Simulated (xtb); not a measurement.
# NSF3: geometry relaxation (part 1 of 2)

NSF3, SMILES N#S(F)(F)F, computed with GFN2-xTB (xtb 6.7.1 later snapshot).

The geometry comes from this level: PBE0-D4/def2-TZVP.

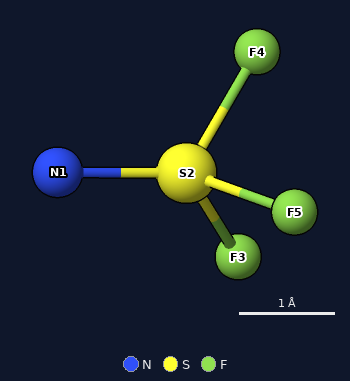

The structure as given in the input (ball-and-stick view, seen at a tilt; atoms are numbered from 1 in the order of the input). Bond lengths as drawn: F–S 1.55 Å and N–S 1.41 Å.

## The input (mol.xyz)
```
5

N     -0.34963    -0.00415     1.59138
S     -0.04734    -0.00056     0.21549
F      1.02337    -0.93930    -0.40898
F     -1.10862    -0.31761    -0.87574
F      0.48221     1.26161    -0.52215
```

Launch command:
```bash
xtb mol.xyz -o vtight --gfn 2 | tee mol.out
```

## What the program printed
```
* xtb version 6.7.1
   ID    Z sym.   atoms
    1    7 N      1
    2   16 S      2
    3    9 F      3-5

           -------------------------------------------------
          |                Calculation Setup                |
           -------------------------------------------------

          program call               : xtb mol.xyz -o vtight --gfn 2
          coordinate file            : mol.xyz
          omp threads                :                     1

           -------------------------------------------------
          |                 G F N 2 - x T B                 |
           -------------------------------------------------

      * Hamiltonian:
        H0-scaling (s, p, d)           1.850000    2.230000    2.230000
        zeta-weighting                 0.500000
      * Dispersion:
        s8                             2.700000
        a1                             0.520000
        a2                             5.000000
        s9                             5.000000
      * Repulsion:
        kExp                           1.500000    1.000000
        rExp                           1.000000
      * Coulomb:
        alpha                          2.000000
        third order                    shell-resolved
        anisotropic                    true
        a3                             3.000000
        a5                             4.000000
        cn-shift                       1.200000
        cn-exp                         4.000000
        max-rad                        5.000000

          ...................................................
          :                      SETUP                      :
          :.................................................:
          :  # basis functions                  26          :
          :  # atomic orbitals                  25          :
          :  # shells                           11          :
          :  # electrons                        32          :
          :  max. iterations                   250          :
          :  Hamiltonian                  GFN2-xTB          :
          :  restarted?                      false          :
          :  GBSA solvation                  false          :
          :  PC potential                    false          :
          :  electronic temp.          300.0000000     K    :
          :  accuracy                    1.0000000          :
          :  -> integral cutoff          0.2500000E+02      :
          :  -> integral neglect         0.1000000E-07      :
          :  -> SCF convergence          0.1000000E-05 Eh   :
          :  -> wf. convergence          0.1000000E-03 e    :
          :  Broyden damping             0.4000000          :
          :  net charge                          0          :
          :  unpaired electrons                  0          :
          ...................................................

 iter      E             dE          RMSdq      gap      omega  full diag
   1    -20.3515095 -0.203515E+02  0.125E+01    6.43       0.0  T
   2    -20.3612094 -0.969989E-02  0.674E+00    5.91       1.0  T
   3    -20.3654956 -0.428622E-02  0.194E+00    5.77       1.0  T
   4    -20.3680241 -0.252856E-02  0.122E+00    5.58       1.0  T
   5    -20.3691358 -0.111165E-02  0.547E-01    5.49       1.0  T
   6    -20.3692845 -0.148715E-03  0.192E-01    5.44       1.0  T
   7    -20.3693253 -0.408070E-04  0.216E-02    5.40       2.1  T
   8    -20.3693253 -0.107561E-07  0.105E-02    5.40       4.3  T
   9    -20.3693254 -0.790169E-07  0.364E-03    5.40      12.3  T
  10    -20.3693254 -0.131342E-07  0.326E-04    5.40     137.0  T
  11    -20.3693254 -0.548042E-10  0.130E-04    5.40     344.5  T

   *** convergence criteria satisfied after 11 iterations ***

         #    Occupation            Energy/Eh            Energy/eV
      -------------------------------------------------------------
         1        2.0000           -0.9059581             -24.6524
       ...           ...                  ...                  ...
        10        2.0000           -0.5864372             -15.9578
        11        2.0000           -0.5729198             -15.5899
        12        2.0000           -0.5711480             -15.5417
        13        2.0000           -0.5711479             -15.5417
        14        2.0000           -0.4949276             -13.4677
        15        2.0000           -0.4393611             -11.9556
        16        2.0000           -0.4393606             -11.9556 (HOMO)
        17                         -0.2409108              -6.5555 (LUMO)
        18                         -0.1479880              -4.0270
        19                         -0.1479866              -4.0269
        20                          0.0621791               1.6920
        21                          0.0621854               1.6922
       ...                                ...                  ...
        25                          1.2761377              34.7255
      -------------------------------------------------------------
                  HL-Gap            0.1984498 Eh            5.4001 eV
             Fermi-level           -0.3401357 Eh           -9.2556 eV

 SCC (total)                   0 d,  0 h,  0 min,  0.006 sec
 SCC setup                      ...        0 min,  0.000 sec (  1.511%)
 Dispersion                     ...        0 min,  0.000 sec (  0.449%)
 classical contributions        ...        0 min,  0.000 sec (  0.098%)
 integral evaluation            ...        0 min,  0.002 sec ( 26.511%)
 iterations                     ...        0 min,  0.003 sec ( 48.951%)
 molecular gradient             ...        0 min,  0.001 sec ( 20.075%)
 printout                       ...        0 min,  0.000 sec (  2.139%)

         :::::::::::::::::::::::::::::::::::::::::::::::::::::
         ::                     SUMMARY                     ::
         :::::::::::::::::::::::::::::::::::::::::::::::::::::
         :: total energy             -20.290882014756 Eh    ::
         :: gradient norm              0.077454821660 Eh/a0 ::
         :: HOMO-LUMO gap              5.400094194211 eV    ::
         ::.................................................::
         :: SCC energy               -20.369325274909 Eh    ::
         :: -> isotropic ES            0.012566429364 Eh    ::
         :: -> anisotropic ES          0.010462105795 Eh    ::
         :: -> anisotropic XC         -0.001056789058 Eh    ::
         :: -> dispersion             -0.002819087627 Eh    ::
         :: repulsion energy           0.078443260153 Eh    ::
         :: add. restraining           0.000000000000 Eh    ::
         :: total charge               0.000000000000 e     ::
         :::::::::::::::::::::::::::::::::::::::::::::::::::::

      -----------------------------------------------------------
     |                   =====================                   |
     |                        A N C O P T                        |
     |                   =====================                   |
     |               Approximate Normal Coordinate               |
     |                Rational Function Optimizer                |
      -----------------------------------------------------------

          ...................................................
          :                      SETUP                      :
          :.................................................:
          :   optimization level         verytight          :
          :   max. optcycles                   200          :
          :   ANC micro-cycles                  20          :
          :   degrees of freedom                 9          :
          :.................................................:
          :   RF solver                   davidson          :
          :   write xtbopt.log                true          :
          :   linear?                        false          :
          :   energy convergence         0.1000000E-06 Eh   :
          :   grad. convergence          0.2000000E-03 Eh/α :
          :   maximum RF displ.          1.0000000          :
          :   Hlow (freq-cutoff)         0.1000000E-01      :
          :   Hmax (freq-cutoff)         5.0000000          :
          :   S6 in model hess.         20.0000000          :
          ...................................................

generating ANC from exact Hessian ...
Using Lindh-Hessian (1995)
 Shifting diagonal of input Hessian by    0.0000000000000000
 Lowest  eigenvalues of input Hessian
    0.000000    0.000000    0.000000    0.000000    0.000000    0.000000
    0.231484    0.231489    0.450235    0.493795    0.493805    1.105900
    2.285989    2.285996    3.849344
 Highest eigenvalues
    0.493795    0.493805    1.105900    2.285989    2.285996    3.849344

........................................................................
.............................. CYCLE    1 ..............................
........................................................................

 iter      E             dE          RMSdq      gap      omega  full diag
   1    -20.3693254 -0.203693E+02  0.859E-06    5.40       0.0  T
   2    -20.3693254 -0.177636E-13  0.505E-06    5.40    8849.1  T
   3    -20.3693254 -0.142109E-13  0.289E-06    5.40   15485.6  T
     SCC iter.                  ...        0 min,  0.001 sec
     gradient                   ...        0 min,  0.001 sec
 * total energy  :   -20.2908820 Eh     change       -0.1126921E-10 Eh
   gradient norm :     0.0774531 Eh/α   predicted     0.0000000E+00 (-100.00%)
   displ. norm   :     0.0522105 α      lambda       -0.3515514E-02
   maximum displ.:     0.0493194 α      in ANC's #6, #9, #3, ...

........................................................................
.............................. CYCLE    2 ..............................
........................................................................

 iter      E             dE          RMSdq      gap      omega  full diag
   1    -20.3679499 -0.203679E+02  0.314E-01    5.01       0.0  T
   2    -20.3683009 -0.351033E-03  0.291E-01    5.10       1.0  T
   3    -20.3683581 -0.571719E-04  0.162E-01    5.08       1.0  T
   4    -20.3683631 -0.504310E-05  0.225E-02    5.07       2.0  T
   5    -20.3683632 -0.122010E-06  0.608E-03    5.07       7.4  T
   6    -20.3683633 -0.351225E-07  0.293E-03    5.07      15.3  T
   7    -20.3683633 -0.107692E-07  0.329E-04    5.07     135.8  T
   8    -20.3683633 -0.440643E-10  0.496E-05    5.07     901.3  T
     SCC iter.                  ...        0 min,  0.001 sec
     gradient                   ...        0 min,  0.001 sec
 * total energy  :   -20.2938520 Eh     change       -0.2970004E-02 Eh
   gradient norm :     0.0547433 Eh/α   predicted    -0.1762547E-02 ( -40.66%)
   displ. norm   :     0.1159717 α      lambda       -0.5477062E-02
   maximum displ.:     0.1089378 α      in ANC's #6, #9, #3, ...

........................................................................
.............................. CYCLE    3 ..............................
........................................................................

 iter      E             dE          RMSdq      gap      omega  full diag
   1    -20.3626808 -0.203627E+02  0.690E-01    4.29       0.0  T
   2    -20.3643573 -0.167644E-02  0.660E-01    4.48       1.0  T
   3    -20.3647549 -0.397645E-03  0.351E-01    4.43       1.0  T
   4    -20.3647857 -0.308198E-04  0.420E-02    4.41       1.1  T
   5    -20.3647859 -0.197985E-06  0.125E-02    4.41       3.6  T
   6    -20.3647861 -0.167829E-06  0.571E-03    4.41       7.8  T
   7    -20.3647861 -0.377084E-07  0.820E-04    4.41      54.5  T
   8    -20.3647861 -0.403901E-09  0.340E-04    4.41     131.4  T
     SCC iter.                  ...        0 min,  0.001 sec
     gradient                   ...        0 min,  0.001 sec
 * total energy  :   -20.2969096 Eh     change       -0.3057559E-02 Eh
   gradient norm :     0.0093778 Eh/α   predicted    -0.2775365E-02 (  -9.23%)
   displ. norm   :     0.0194875 α      lambda       -0.1380361E-03
   maximum displ.:     0.0175472 α      in ANC's #6, #9, #3, ...

........................................................................
.............................. CYCLE    4 ..............................
........................................................................

 iter      E             dE          RMSdq      gap      omega  full diag
   1    -20.3642168 -0.203642E+02  0.106E-01    4.29       0.0  T
   2    -20.3642582 -0.414177E-04  0.105E-01    4.32       1.0  T
   3    -20.3642680 -0.977030E-05  0.575E-02    4.32       1.0  T
   4    -20.3642688 -0.825356E-06  0.625E-03    4.31       7.2  T
   5    -20.3642688 -0.664290E-08  0.105E-03    4.31      42.5  T
   6    -20.3642688 -0.720924E-09  0.642E-04    4.31      69.7  T
   7    -20.3642688 -0.445787E-09  0.132E-04    4.31     339.2  T
     SCC iter.                  ...        0 min,  0.001 sec
     gradient                   ...        0 min,  0.001 sec
 * total energy  :   -20.2969871 Eh     change       -0.7754344E-04 Eh
   gradient norm :     0.0018371 Eh/α   predicted    -0.6904465E-04 ( -10.96%)
   displ. norm   :     0.0049452 α      lambda       -0.3854102E-05
   maximum displ.:     0.0033697 α      in ANC's #3, #6, #9, ...

........................................................................
.............................. CYCLE    5 ..............................
........................................................................

 iter      E             dE          RMSdq      gap      omega  full diag
   1    -20.3643636 -0.203644E+02  0.203E-02    4.29       0.0  T
   2    -20.3643651 -0.146109E-05  0.211E-02    4.30       2.1  T
   3    -20.3643654 -0.337456E-06  0.120E-02    4.30       3.7  T
   4    -20.3643654 -0.352136E-07  0.211E-03    4.30      21.2  T
   5    -20.3643654 -0.144719E-08  0.191E-04    4.30     234.3  T
   6    -20.3643654 -0.238281E-10  0.816E-05    4.30     548.2  T
     SCC iter.                  ...        0 min,  0.001 sec
     gradient                   ...        0 min,  0.001 sec
 * total energy  :   -20.2969895 Eh     change       -0.2364317E-05 Eh
   gradient norm :     0.0007886 Eh/α   predicted    -0.1928288E-05 ( -18.44%)
   displ. norm   :     0.0015568 α      lambda       -0.6371301E-06
   maximum displ.:     0.0011181 α      in ANC's #6, #3, #9, ...

........................................................................
.............................. CYCLE    6 ..............................
........................................................................

 iter      E             dE          RMSdq      gap      omega  full diag
   1    -20.3644448 -0.203644E+02  0.843E-03    4.31       0.0  T
   2    -20.3644450 -0.209165E-06  0.744E-03    4.31       6.0  T
   3    -20.3644451 -0.509025E-07  0.394E-03    4.31      11.4  T
   4    -20.3644451 -0.220242E-08  0.207E-04    4.31     215.7  T
   5    -20.3644451 -0.153584E-10  0.214E-05    4.31    2094.1  T
     SCC iter.                  ...        0 min,  0.001 sec
     gradient                   ...        0 min,  0.001 sec
 * total energy  :   -20.2969902 Eh     change       -0.6669752E-06 Eh
   gradient norm :     0.0004642 Eh/α   predicted    -0.3189828E-06 ( -52.17%)
   displ. norm   :     0.0017193 α      lambda       -0.3189264E-06
   maximum displ.:     0.0016571 α      in ANC's #3, #6, #9, ...
```

Timing: the xtb run behind this (5 atoms in its input) took 0.06 s of wall time on one thread of Arm Neoverse N1. The host was shared with other jobs, which can slow a run.
